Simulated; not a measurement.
# SiC: crystal structure

SiC, cubic, space group Fm3̄m (No. 225); a = 4.058 Å. This is the relaxed structure, by PBE.

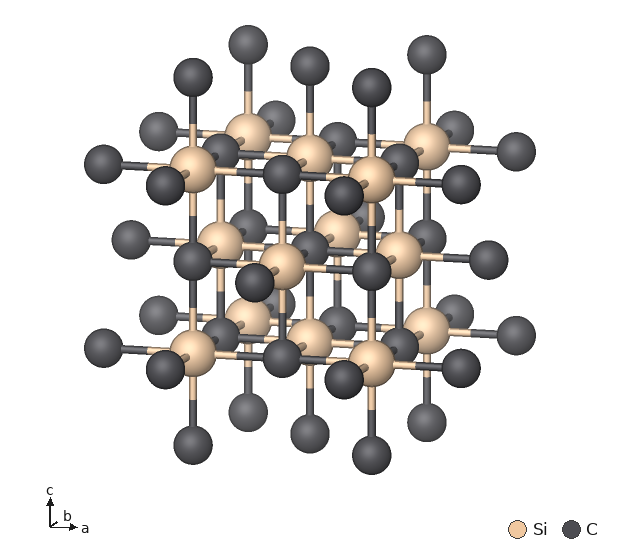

Atoms beyond the cell are drawn where they complete the neighbours of those inside.

Around each Si lie six C, at the corners of a regular octahedron, 2.03 Å away. The SiC₆ octahedra share edges and corners with one another. Each C is bound to six Si. The bonds link all atoms into one three-dimensional net.

With 4 formula units in a cell of 66.8 Å³ the density is 3.99 g/cm³.

Measured cost: 1.8 s on 4 threads of Arm Neoverse V1, shared host (cell relaxation, PBE, SiC, 2 atoms, k-mesh 18×18×18, cutoff 420 eV).
